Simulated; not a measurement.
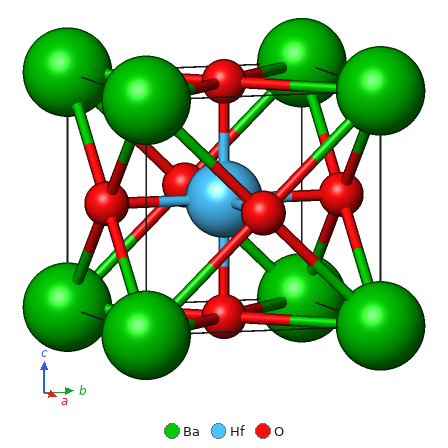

System: BaHfO₃, space group P4/mmm (No. 123) (cell built by us, not taken from a database). The picture shows the cell.

Starting cell:
```xyz
5
Lattice="4.3024 0.0000 0.0000 0.0000 4.3024 0.0000 0.0000 0.0000 4.1190" Properties=species:S:1:pos:R:3 pbc="T T T"
Ba    0.0000    0.0000    0.0000
Hf    2.1512    2.1512    2.0595
O     2.1512    2.1512    0.0000
O     2.1512    0.0000    2.0595
O     0.0000    2.1512    2.0595
```

Method: Born effective charges by linear response at the zone centre, in units of the proton charge, Cartesian axes of the given cell; DFT, r2SCAN, plane waves, PAW. Level: r2SCAN, no spin polarisation.

| setting | value |
| --- | --- |
| periodic directions | 3 |
| potentials | PAW |
| wave cutoff | 500 eV |
| k mesh | 6×6×6 |

Predict the mean Born effective charge of each atom. The cases: Ba; Hf; O 1; O 2; O 3.

The largest in size is that of Hf, 5.75 e, and the charges add up to 0.00 e. O 1 is the most anisotropic: its diagonal components run from −4.79 to −1.90 e.

```csv
atom,mean Born effective charge (e),Born charge xx (e),Born charge zz (e)
Ba,2.71,2.705,2.715
Hf,5.75,5.621,6.019
O 1,-2.87,-1.904,-4.790
O 2,-2.80,-2.037,-1.972
O 3,-2.80,-4.385,-1.972
```

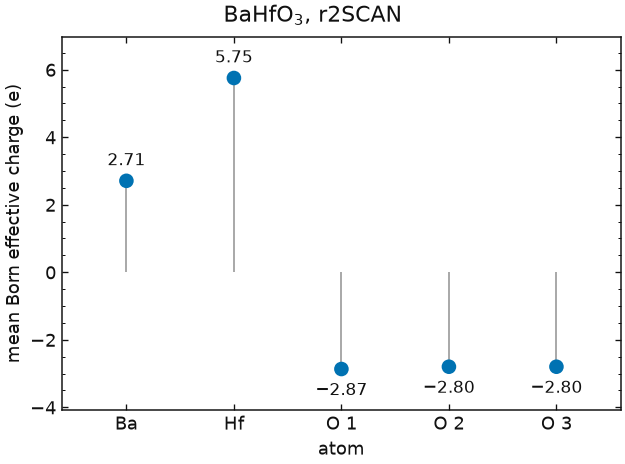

Limits of the calculation: empty bands loosely converged; reference bands not vouched for.

Run time: the run behind this (5 atoms in its input) needed 83 s on one NVIDIA H100 GPU, with 2 threads of AMD EPYC 7R13 (Zen 3). The host was shared, so the time is rough. The program was a development build.
